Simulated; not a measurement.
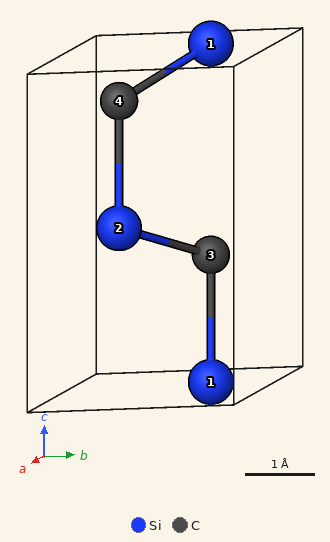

The structure as given in the input (ball-and-stick view of the cell of the calculation, seen slightly off an axis; atoms are numbered from 1 in the order of the input). An atom can appear more than once, as a periodic image. Near neighbours in the periodic cell (some may lie outside the picture): Si has 4 C at 1.88 to 1.90 Å; C has 4 Si at 1.88 to 1.90 Å.

**Single-point calculation, with input and output: SiC**

- system: SiC (P6₃mc, 4 atoms in the cell)
- method: DFT, r2SCAN, plane waves, PAW, no spin polarisation

The structure was built on a prototype by a generator. Some settings of this run were made unusual or wrong on purpose. The geometry comes from this level: r2SCAN. Figures and captions count atoms from 1; the log counts them from 0 in places.

## The input
```yaml
crystal:
  lattice:
    - [3.0753562516, 0.0, 0.0]
    - [-1.5376781258, 2.6633366395, 0.0]
    - [0.0, 0.0, 5.0481081077]
  atoms:
    - { symbol: Si, position: [0.3333333333, 0.6666666667, -0.0004084095] }
    - { symbol: Si, position: [0.6666666667, 0.3333333333, 0.4995915905] }
    - { symbol: C, position: [0.3333333333, 0.6666666667, 0.3754084095] }
    - { symbol: C, position: [0.6666666667, 0.3333333333, 0.8754084095] }
kpoints:
  mp_grid: { grid: [6, 6, 4] }
hamiltonian:
  xc: r2scan
scf:
  occupations: { method: cold, width: 1.5 }
  n_extra_bands: 5
output:
  forces: true
  stress: true
  eigenvalues: true
```

Run on 4 threads of Arm Neoverse N1, 112 GiB of memory available, shared host.

Run as:
```bash
dft run input.yaml --threads 4 --pin off --max-ram 3686MiB --backend cpu --events-out ev --progress --plain --runs-dir out
```

## Output
```
scf.n_extra_bands = 5 over 8 filled bands (N_el = 16.0): the run solves 13 bands
Engine: dft, aarch64-unknown-linux-gnu
Pseudopotentials: kind: paw
Pseudopotential: Si, paw, valence charge 4, recommended cutoff 500 eV (meta_gga), Si.paw
Pseudopotential: C, paw, valence charge 4, recommended cutoff 500 eV (meta_gga), C.paw
Functional definition: r2SCAN
  parameter k0 = 0.174
  parameter k1 = 0.065
  parameter a1 = 4.9479
  exchange = r2scan_x(k0 = k0, k1 = k1, a1 = a1)
  correlation = r2scan_c
Crystal: 4 atoms, lattice volume = 41.348 Å³
Basis set: ecut = 500 eV, 1099 PW (Γ), exchange–correlation on 96×96×160 points (64 copies of the dense FFT grid, shifted against one another)
Bands: 13, of which v1, the nominal top of the filled ones, is band 8 counted from 1 (7 counted from 0)
Symmetry: 12 space group operations
Space group: P63mc (ITA 186), of the structure as read, at distance tolerance 3.5e-5 Å
k-points: 21 of 144 (time reversal used)
Non-local potential: Si, projectors of the file, l = 0: 2, l = 1: 2, l = 2: 2
Non-local potential: C, projectors of the file, l = 0: 2, l = 1: 2, l = 2: 1
PAW form: soft (Blöchl's): semilocal exchange-correlation on the pseudo side does not see the compensation charge
PAW frozen core: Si, regenerated for the run's functional (the file was generated under x = pbe(κ = 0.804, μ = 0.2195149727645171), c = pbe(β = 0.06672455060314922))
PAW frozen core: C, regenerated for the run's functional (the file was generated under x = pbe(κ = 0.804, μ = 0.2195149727645171), c = pbe(β = 0.06672455060314922))
PAW one-centre angular grid: Si, 302 points (default); XC on 160 Gauss nodes
PAW one-centre angular grid: C, 302 points (default); XC on 239 of its mesh's 2573 points in the sphere
Initial density: superposition of atomic densities (neutral atoms: chi_scale 0, normalization atom), corrected by the library's trained network
Initial wavefunctions: pseudopotential atomic-orbital guess
Functional: x = r2scan, c = r2scan; τ floored in thin density (d = 2e-4 eV/Å³)
SCF iter   1: F=—  HF=-1781.444467 eV  |F-HF|=—  |Δ(HF+E_count)|=         —  Δρ=6.86e-3  dr2=1.39e-2  dr2_τ=4.11e-1  ethr=1.77e-3  ⟨swp⟩=4.7  Hψ=1617  notcnv=0
preconditioner: auto → none  [insulator: Δε(μ)=2.621 eV  Ē_g=13.351 eV  σ=1.500 eV  W_gap=0.84  n_scr=2 (ndim 8)  ℏωp=23.2 eV  f_vac=0.000  D(μ)=-0.00/eV (n_scr^D=0)  ε∞_Penn≈4.0]
SCF iter   2: F=—  HF=-1781.540430 eV  |F-HF|=—  |Δ(HF+E_count)|=   9.06e-2  S|Δr|=   4.86e-3  Δρ=4.31e-3  dr2=3.43e-3  dr2_τ=1.42e-4  ethr=8.69e-5  ⟨swp⟩=2.0  Hψ=614  notcnv=0
SCF iter   3: F=—  HF=-1781.536702 eV  |F-HF|=—  |Δ(HF+E_count)|=   8.49e-4  S|Δr|=   2.64e-3  Δρ=4.64e-4  dr2=3.13e-5  dr2_τ=3.01e-5  ethr=2.15e-5  ⟨swp⟩=1.9  Hψ=377  notcnv=0
SCF iter   4: F=—  HF=-1781.534614 eV  |F-HF|=—  |Δ(HF+E_count)|=   1.27e-4  S|Δr|=   1.53e-3  Δρ=7.47e-5  dr2=1.20e-6  dr2_τ=4.44e-8  ethr=1.95e-7  ⟨swp⟩=2.1  Hψ=459  notcnv=0
SCF iter   5: F=—  HF=-1781.534801 eV  |F-HF|=—  |Δ(HF+E_count)|=   6.60e-5  S|Δr|=   1.35e-4  Δρ=2.00e-5  dr2=1.31e-7  dr2_τ=5.78e-9  ethr=6.25e-10  ⟨swp⟩=7.1  Hψ=1651  notcnv=0
SCF iter   6: F=—  HF=-1781.534653 eV  |F-HF|=—  |Δ(HF+E_count)|=   2.11e-6  S|Δr|=   1.07e-4  Δρ=3.98e-6  dr2=4.45e-9  dr2_τ=2.16e-10  ethr=6.25e-10  ⟨swp⟩=4.5  Hψ=916  notcnv=0
SCF iter   7: F=-1781.534651 eV  HF=-1781.534651 eV  |F-HF|=1.38e-10  |Δ(HF+E_count)|=   2.83e-6  S|Δr|=   1.47e-6  Δρ=1.15e-6  dr2=4.56e-10  dr2_τ=5.11e-12  ethr=2.78e-11  ⟨swp⟩=1.0  Hψ=816  notcnv=0
Mixer restart at iter 7: flushing history
SCF iter   8: F=—  HF=-1782.641630 eV  |F-HF|=—  |Δ(HF+E_count)|=         —  Δρ=2.83e-3  dr2=1.42e-3  dr2_τ=2.50e-4  ethr=2.85e-12  ⟨swp⟩=2.6  Hψ=441  notcnv=0
SCF iter   9: F=—  HF=-1782.642816 eV  |F-HF|=—  |Δ(HF+E_count)|=   1.19e-3  S|Δr|=   3.52e-7  Δρ=1.72e-3  dr2=1.37e-3  dr2_τ=1.47e-4  ethr=2.85e-12  ⟨swp⟩=7.3  Hψ=1205  notcnv=0
SCF iter  10: F=—  HF=-1782.642381 eV  |F-HF|=—  |Δ(HF+E_count)|=   4.35e-4  S|Δr|=   7.77e-8  Δρ=3.58e-4  dr2=5.84e-5  dr2_τ=9.74e-7  ethr=2.85e-12  ⟨swp⟩=7.4  Hψ=1203  notcnv=0
SCF iter  11: F=—  HF=-1782.642367 eV  |F-HF|=—  |Δ(HF+E_count)|=   1.41e-5  S|Δr|=   1.89e-8  Δρ=3.05e-5  dr2=3.17e-7  dr2_τ=3.38e-9  ethr=2.85e-12  ⟨swp⟩=5.3  Hψ=895  notcnv=0
SCF iter  12: F=-1782.642367 eV  HF=-1782.642367 eV  |F-HF|=3.37e-8  |Δ(HF+E_count)|=   2.49e-7  S|Δr|=  8.03e-10  Δρ=1.06e-5  dr2=5.24e-8  dr2_τ=3.63e-9  ethr=2.85e-12  ⟨swp⟩=1.6  Hψ=1176  notcnv=0
SCF 1 converged in 12 iterations: F = -1782.642367 eV  dr2 = 5.24e-8
  greatest PAW one-centre occupation: 0.659 electrons in one spin orbital (limit 2), on the C atom at site 3 (counted from 0), in its partial waves of l = 0
SCF converged after 12 iterations
Stability not checked: this state was not tested for a lower state beside it, because cold or Methfessel-Paxton smearing, or corrected tetrahedra, fill the levels in a way that the test cannot read (fill_not_monotonic; see scf.lower_state_search)
Free energy (F): -1782.642367 eV
F+E_penalty+E_count: -1782.642368 eV  (lagrangian_ev)
Harris-Foulkes:  -1782.642367 eV  (|F-HF|=3.37e-8)
Internal energy: -1782.642367 eV  (E = F + TS)
E sigma→0 (E₀):  -1782.642367 eV
Entropy (-TS):   0.000000 eV (0.000 meV/atom)
Fermi energy:    11.106048 eV
Smearing:        width narrowed from 1.5000 eV (input) to 0.3700 eV after iteration 7, whose occupations did not sum to the number of electrons (Fermi level in a gap)
Step filling:    the computed levels leave a gap of 2.6496 eV = 7.2 smearing widths at the electron count; against every level under it full and every level over it empty, smearing changes F+E_penalty+E_count by +5.67e-8 meV and its σ→0 estimate by -5.47e-6 meV
--- Per-component energies (eV) ---
  E_band       = 51.222276
  E_kinetic    = 272.283735
  E_local      = -209.023254  (includes V_loc(G=0)·N_el)
  E_nonlocal   = 100.663264
  E_hartree    = 65.908800
  E_xc         = -202.786266
  E_vxc        = -237.380249  (∫ρ·V_xc dr)
  E_paw        = -1240.575963  (= ΣΔE_a)
  E_vpaw       = -18.283340  (= ΣTr[D̂ρ^β])
  E_aug_tail   = 0.000016  (compensation charges beyond the density's cutoff)
  E_vtau       = 11.141180  (kinetic-family band-sum trace: ∫τ·v_τ [+ j·A + Jᵃ·Aᵃ] dr)
  E_ewald      = -568.910286
  E_core_change = -0.202413  (= ΣΔE_core)
  E_smearing   = 0.000000  (= −TS)
  E_closure    = 0.000000  (closes the sum)
  E_count      = -0.000001  (occupations off the electron count; not in F)
  Σ components = -1782.642367   (vs F -1782.642367, Δ=0.00e0)
--- Forces (eV/Å), atoms counted from 1 ---
  atom   1  Si     0.00000000    -0.00000000    -0.00555634
  atom   2  Si    -0.00000000     0.00000000    -0.00555634
  atom   3  C     -0.00000000    -0.00000000     0.00555170
  atom   4  C      0.00000000     0.00000000     0.00555170
  max |Σ_I F_I| component: 9.27e-6 eV/Å
--- Stress (GPa, compression-positive) ---
        0.049257      -0.000000       0.000000
       -0.000000       0.049257      -0.000000
        0.000000      -0.000000      -0.089107
  P = ⅓ Tr σ = 0.0031 GPa (0.031 kbar)
--- Band table (eV; the first three rows and the last of 21) ---
  k-point 0: bands = ["-6.8273", "-3.1989", "0.5343", "8.1449", "8.1449", "9.4171", "9.5282", "9.5282", "14.8924", "16.2774", "16.7165", "16.7165", "17.8572"]
  k-point 1: bands = ["-6.5117", "-4.2060", "2.0565", "7.8506", "8.3212", "8.3212", "9.2954", "9.2954", "15.1832", "16.8350", "16.8350", "17.1485", "17.4712"]
  k-point 2: bands = ["-5.5913", "-5.5913", "4.9019", "4.9019", "8.7803", "8.7803", "8.7803", "8.7803", "16.0129", "16.0129", "17.4144", "17.4144", "17.4144"]
  k-point 20: bands = ["-1.9721", "-1.9721", "1.5339", "1.5339", "3.7013", "3.7013", "7.7090", "7.7090", "15.1104", "15.1104", "16.0838", "16.0838", "20.7422"]
```

## Outcome

```csv
quantity,value
outcome,converged
space group (tolerance 0.01 Å),P6₃mc (186)
electrons treated,16
free energy,−1782.6424 eV
Fermi energy,11.106 eV
gap on the k-point mesh,2.65 eV
pressure,0.00 GPa
largest force (length of the vector),0.006 eV/Å
wall time,2.8 s (CPU time 9.8 s)
peak memory,0.39 GiB
```

## Diagnosis

Some settings of this run were drawn to be unusual or wrong. It converged; results that depend on the unusual settings are not reference values.
